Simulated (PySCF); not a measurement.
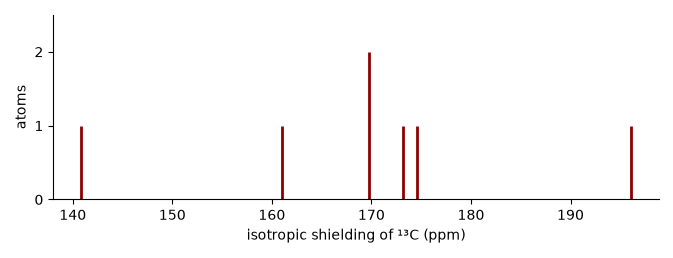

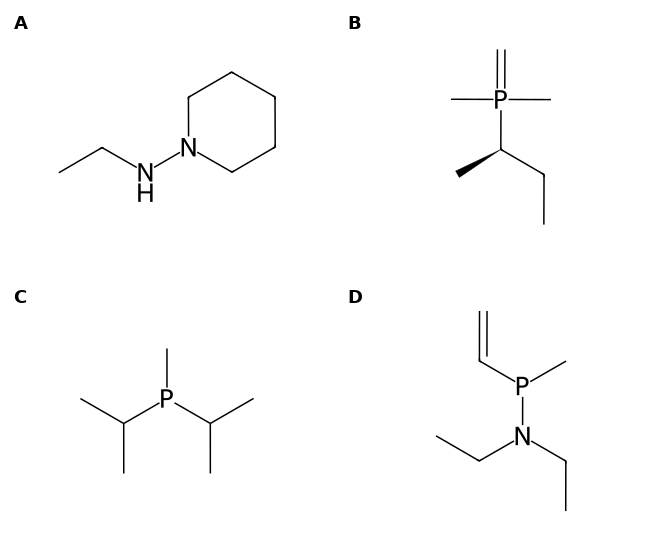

The sticks are computed shieldings of one of the molecules, for one fixed geometry (GFN2-xTB) with near-equal lines merged to their mean. Low shielding means a high chemical shift. Method: GIAO PBE0/pcSseg-1 NMR shielding, non-relativistic, gas phase (PySCF 2.14.0).

Which molecule gives this pattern?

B, `C=P(C)(C)[C@H](C)CC`. Its 7 C atoms give lines at 140.8, 161.1, 169.7 (2 atoms), 173.1, 174.5, 196.1 ppm.

The geometry is semi-empirical. Around P such bond lengths and angles can be off by a tenth of an ångström or more and by several degrees, and values that hang on the shape move with them.

Run times: 4 timed runs behind this (PBE0/pcSseg-1 NMR shielding; inputs of 25 atoms) took 2.2 to 3 min of wall time each, on one thread (processor not recorded).
